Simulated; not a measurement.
# States layer by layer in K/Rh(110)

The density of states of K/Rh(110), projected onto the atoms of each layer (PBE, 4 × 6 k-points in the plane). Symbols along the top name the layers, the dashed line is the Fermi level. The brightest or darkest 1 % of values share one colour.

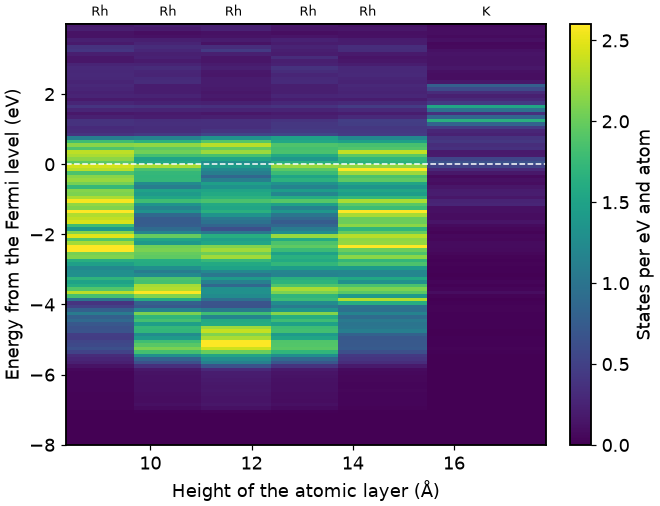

Within 1 eV of the Fermi level the Rh layer at 9.0 Å has the most states, 1.88 per eV and atom, and the K layer at 16.6 Å (one atom a cell, where full layers have four) the fewest, 0.27. There is one K atom to 40.8 Å² of surface. K sits on the upper face alone. The lower face is bare.

Unless a measurement is named, the values are calculated.

Cost of the run (relaxation of atoms and DOS, PBE, KRh20, 21 atoms, k-mesh 4×6×1, cutoff 420 eV): 14 min of wall time on 4 threads of Arm Neoverse V1, shared host.
